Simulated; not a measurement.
Nudged elastic band, with input and output: SiH₅SO (charge +1)

SiH₅SO, charge +1, computed with RKS PBE-D4/def2-SVPD.

It belongs to a series of runs on one base structure; here: band between the two ends. Figures and captions count atoms from 1; the log counts them from 0 in places.

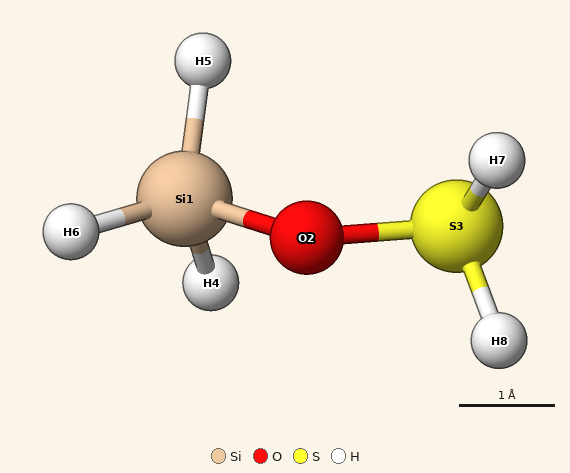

**Figure 1.** The structure as given in the input (ball-and-stick view, seen at a tilt; atoms are numbered from 1 in the order of the input). Bond lengths as drawn: H–S 1.38 to 1.39 Å, H–Si 1.49 Å, O–S 1.61 Å and O–Si 1.82 Å.

The input
```yaml
crystal:
  periodic: [false, false, false]
  atoms:
    - { symbol: Si, position_ang: [-0.784139, 1.047973, -0.52347] }
    - { symbol: O, position_ang: [0.168587, -0.00025, 0.612975] }
    - { symbol: S, position_ang: [0.867915, -1.380422, 0.168307] }
    - { symbol: H, position_ang: [-1.871053, 0.166067, -1.040863] }
    - { symbol: H, position_ang: [0.192423, 1.467922, -1.570426] }
    - { symbol: H, position_ang: [-1.202331, 2.102345, 0.437526] }
    - { symbol: H, position_ang: [2.136203, -1.204053, 0.696308] }
    - { symbol: H, position_ang: [0.492394, -2.199583, 1.219653] }
total_charge: 1
basis:
  gaussian: { orbitals: def2-SVPD }
hamiltonian:
  xc: pbe
  dispersion: d4
neb:
  order_check: false
  images: 5
  f_tol: 0.05
  max_iterations: 60
  initial_path: idpp
  final_atoms:
    - { symbol: Si, position_ang: [-0.67955932, 0.92416841, -0.40958386] }
    - { symbol: O, position_ang: [0.15488388, 0.20941001, 1.02285774] }
    - { symbol: S, position_ang: [0.99714004, -1.14953897, 1.0615282] }
    - { symbol: H, position_ang: [-1.62879329, -0.14928577, -0.83668563] }
    - { symbol: H, position_ang: [0.42616799, 1.1433987, -1.39161109] }
    - { symbol: H, position_ang: [-1.28197105, 2.1407647, 0.19432245] }
    - { symbol: H, position_ang: [1.83194369, -1.05452509, -0.04672375] }
    - { symbol: H, position_ang: [0.18018705, -2.06439298, 0.40590594] }
```

Launched with:
```bash
dft run input.yaml --threads 2 --pin off --max-ram 3072MiB --backend cpu --events-out ev --progress --plain --runs-dir out
```

The program's output
```
Engine: dft, aarch64-unknown-linux-gnu
Functional definition: PBE
  parameter kappa = 0.804
  parameter beta = 0.06672455060314922
  exchange = pbe_x(kappa = kappa, mu = beta*pi^2/3)
  correlation = pbe_c(beta = beta)
1003 factors; their error is unknown
mean field evaluation 1: about -20800.4578 eV, gradient 8.7e1 eV
mean field evaluation 2: about -20622.4572 eV, gradient 2.2e2 eV
mean field evaluation 4: about -20814.2114 eV, gradient 1.5e1 eV
mean field evaluation 8: about -20814.8023 eV, gradient 2.4e-1 eV
mean field evaluation 16: about -20814.7793 eV, gradient 2.8e-5 eV
mean field -20814.77928177 eV, -764.9290298409 hartree, gradient 2.8e-5 eV, S^2 0.000000; 0 other end points of the search recorded, 0 dependent functions left out
the calculation of the forces begins
reference -20814.77934222 eV, -764.9290320624 hartree; 21, 21 occupied and 93, 93 virtual orbitals, 1003 factors
1003 factors; their error is unknown
mean field evaluation 32: about -20814.7760 eV, gradient 1.7e-4 eV
mean field -20814.77603294 eV, -764.9289104487 hartree, gradient 3.2e-5 eV, S^2 0.000000; 0 other end points of the search recorded, 0 dependent functions left out
[... from here on the field's lines of each further geometry are left out, up to the last ...]
NEB iter   1: max|band force component| = 2.364e0 eV/Å  barrier→ = 1.7403 eV  barrier← = 1.7420 eV  Δτ_max = 0.0906 Å  (182 SCF iters)
NEB iter   2: max|band force component| = 1.421e0 eV/Å  barrier→ = 1.6287 eV  barrier← = 1.6304 eV  Δτ_max = 0.0479 Å  (140 SCF iters)
NEB iter   3: max|band force component| = 3.754e-1 eV/Å  barrier→ = 1.5766 eV  barrier← = 1.5783 eV  CI = image 3  Δτ_max = 0.0271 Å  (141 SCF iters)
NEB iter   4: max|band force component| = 2.552e-1 eV/Å  barrier→ = 1.5763 eV  barrier← = 1.5780 eV  CI = image 3  Δτ_max = 0.0149 Å  (141 SCF iters)
NEB iter   5: max|band force component| = 6.044e-2 eV/Å  barrier→ = 1.5780 eV  barrier← = 1.5797 eV  CI = image 3  Δτ_max = 0.0055 Å  (135 SCF iters)
the calculation of the forces begins
reference -20814.74879995 eV, -764.9279096548 hartree; 21, 21 occupied and 93, 93 virtual orbitals, 1003 factors
1003 factors; their error is unknown
mean field -20813.20076808 eV, -764.8710205327 hartree, gradient 1.7e-5 eV, S^2 0.000000; 1 other end points of the search recorded, 0 dependent functions left out
the calculation of the forces begins
reference -20813.20082829 eV, -764.8710227456 hartree; 21, 21 occupied and 93, 93 virtual orbitals, 1003 factors
NEB iter   6: max|band force component| = 3.491e-2 eV/Å  barrier→ = 1.5776 eV  barrier← = 1.5793 eV  CI = image 3  Δτ_max = 0.0000 Å  (263 SCF iters)
```

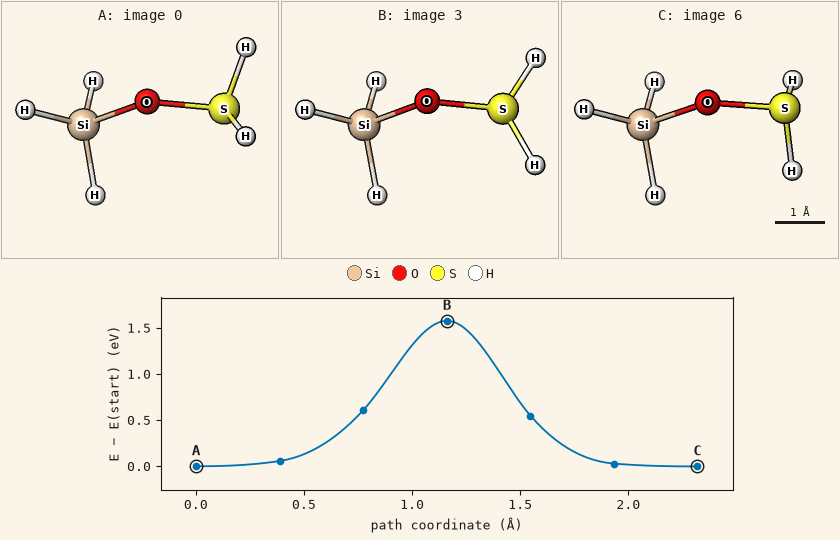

**Figure 2.** Images of the last band (counted from 0; ball-and-stick, seen at a tilt) above the energy along the path; the line is a cubic interpolation that uses the forces. The highest image is number 3, 1.578 eV above the start and 1.579 eV above the end (the climbing image); the end lies 0.002 eV below the start. The path is 2.32 Å long. The band converged in 6 iterations.

```
Total energy: -20813.32106205 eV, -764.8754412547 hartree
Atom 0 at    -0.761662     1.011348    -0.495398 Å, force     0.009639    -0.006320     0.022427 eV/Å
Atom 1 at     0.126186     0.204169     0.889465 Å, force    -0.025319     0.029490    -0.031052 eV/Å
Atom 2 at     0.905244    -1.171406     0.653083 Å, force     0.012610    -0.032957    -0.018841 eV/Å
Atom 3 at    -1.755918    -0.008894    -0.938903 Å, force    -0.001134     0.005896    -0.003026 eV/Å
Atom 4 at     0.303295     1.292120    -1.501820 Å, force    -0.005448     0.001571    -0.001916 eV/Å
Atom 5 at    -1.302452     2.185813     0.240057 Å, force     0.000036     0.003473     0.004918 eV/Å
Atom 6 at     2.219372    -1.157086     0.297271 Å, force     0.018580     0.009463     0.010474 eV/Å
Atom 7 at     0.265933    -2.356065     0.856254 Å, force    -0.008964    -0.010616     0.017018 eV/Å
Dipole moment:     0.330993    -0.597268    -0.126825 e Å
this run last wrote the band of iteration 6 to [file]
```

The last band as extended XYZ (Å, eV, eV/Å)
```
8
Properties=species:S:1:pos:R:3:forces:R:3 image=0 energy=-20814.89864
Si   -0.7841    1.0480   -0.5235    0.0062  -0.0082   0.0014
O     0.1686   -0.0003    0.6130   -0.0024   0.0047   0.0006
S     0.8679   -1.3804    0.1683    0.0043  -0.0024   0.0076
H    -1.8711    0.1661   -1.0409   -0.0032   0.0001  -0.0015
H     0.1924    1.4679   -1.5704   -0.0006   0.0030  -0.0031
H    -1.2023    2.1023    0.4375   -0.0003   0.0015   0.0023
H     2.1362   -1.2041    0.6963   -0.0023   0.0006  -0.0031
H     0.4924   -2.1996    1.2197   -0.0017   0.0008  -0.0043
8
Properties=species:S:1:pos:R:3:forces:R:3 image=1 energy=-20814.84183
Si   -0.7679    1.0411   -0.4643   -0.0110   0.0173  -0.0005
O     0.1737    0.0671    0.7621    0.0149  -0.0974  -0.1584
S     0.8225   -1.2790    0.1458    0.0013  -0.0904  -0.1907
H    -1.7913    0.0643   -0.9437   -0.0390   0.0578  -0.0203
H     0.2617    1.3556   -1.4995   -0.0405   0.0544  -0.0183
H    -1.2687    2.1833    0.3413    0.0277  -0.0115   0.0723
H     2.1319   -1.1978    0.5877   -0.0707  -0.0221   0.1849
H     0.4380   -2.2345    1.0707    0.1172   0.0919   0.1311
8
Properties=species:S:1:pos:R:3:forces:R:3 image=2 energy=-20814.29088
Si   -0.7579    1.0218   -0.4635    0.0249   0.0342   0.1634
O     0.1585    0.1579    0.9038    0.2112  -0.2966   0.0968
S     0.8227   -1.1917    0.3252   -0.6217  -0.1082  -2.4088
H    -1.7554    0.0075   -0.9251    0.0324   0.0380   0.0508
H     0.2976    1.3024   -1.4850   -0.0230   0.0000   0.0646
H    -1.2966    2.1929    0.2701   -0.0069   0.0424   0.0675
H     2.2011   -1.1719    0.4202   -0.1244  -0.0473   1.0744
H     0.3301   -2.3190    0.9542    0.5075   0.3374   0.8913
8
Properties=species:S:1:pos:R:3:forces:R:3 image=3 energy=-20813.32100
Si   -0.7617    1.0113   -0.4954    0.0096  -0.0063   0.0224
O     0.1262    0.2042    0.8895   -0.0253   0.0295  -0.0311
S     0.9052   -1.1714    0.6531    0.0126  -0.0330  -0.0188
H    -1.7559   -0.0089   -0.9389   -0.0011   0.0059  -0.0030
H     0.3033    1.2921   -1.5018   -0.0054   0.0016  -0.0019
H    -1.3025    2.1858    0.2401    0.0000   0.0035   0.0049
H     2.2194   -1.1571    0.2973    0.0186   0.0095   0.0105
H     0.2659   -2.3561    0.8563   -0.0090  -0.0106   0.0170
8
Properties=species:S:1:pos:R:3:forces:R:3 image=4 energy=-20814.34854
Si   -0.7608    0.9956   -0.5234    0.0181  -0.0752  -0.0978
O     0.1221    0.1844    0.8316    0.0089  -0.2341  -0.4802
S     0.9843   -1.1413    0.9904    0.6600   0.1600   2.6567
H    -1.7552   -0.0255   -0.9568   -0.0456  -0.0013  -0.0576
H     0.3081    1.2798   -1.5214   -0.0042   0.0220  -0.0661
H    -1.3069    2.1753    0.2069    0.0392  -0.0667  -0.0096
H     2.1391   -1.1596    0.2185   -0.6864  -0.1148  -0.8732
H     0.2694   -2.3086    0.7541    0.0099   0.3102  -1.0723
8
Properties=species:S:1:pos:R:3:forces:R:3 image=5 energy=-20814.86957
Si   -0.7214    0.9359   -0.5105    0.0250  -0.0326   0.0179
O     0.1330    0.2014    0.9045    0.0111   0.0013   0.0398
S     1.0115   -1.1023    1.1621    0.0135   0.0210   0.0968
H    -1.7073   -0.0964   -0.9484    0.0264  -0.0356   0.0100
H     0.3509    1.2094   -1.5127    0.0238  -0.0378   0.0099
H    -1.2960    2.1327    0.1624    0.0119  -0.0244  -0.0123
H     1.9468   -1.1280    0.1313   -0.1201   0.0150  -0.0622
H     0.2826   -2.1527    0.6113    0.0084   0.0932  -0.0999
8
Properties=species:S:1:pos:R:3:forces:R:3 image=6 energy=-20814.90033
Si   -0.6830    0.9476   -0.3451    0.0005  -0.0009   0.0001
O     0.1909    0.1621    1.0254   -0.0019   0.0023  -0.0006
S     1.0196   -1.2048    0.9754    0.0011  -0.0010   0.0024
H    -1.6571   -0.0970   -0.7873   -0.0004   0.0006   0.0000
H     0.3918    1.2005   -1.3530   -0.0004  -0.0002   0.0000
H    -1.2523    2.1414    0.3320    0.0004   0.0002   0.0003
H     1.8182   -1.0679   -0.1549    0.0020   0.0006  -0.0014
H     0.1718   -2.0820    0.3077   -0.0012  -0.0016  -0.0008
```

Summary

```json
{"quantity": "outcome", "value": "converged"}
{"quantity": "highest image above the start", "value": "1.578 eV"}
{"quantity": "highest image above the end", "value": "1.579 eV"}
{"quantity": "hardware", "value": "2 threads of Arm Neoverse V1, 24 GiB of memory available, shared host"}
{"quantity": "wall time", "value": "58 s (CPU time 1.9 min)"}
{"quantity": "peak memory", "value": "0.14 GiB"}
```

Notes

Whether the highest image is a saddle point, and of what order, was not checked.
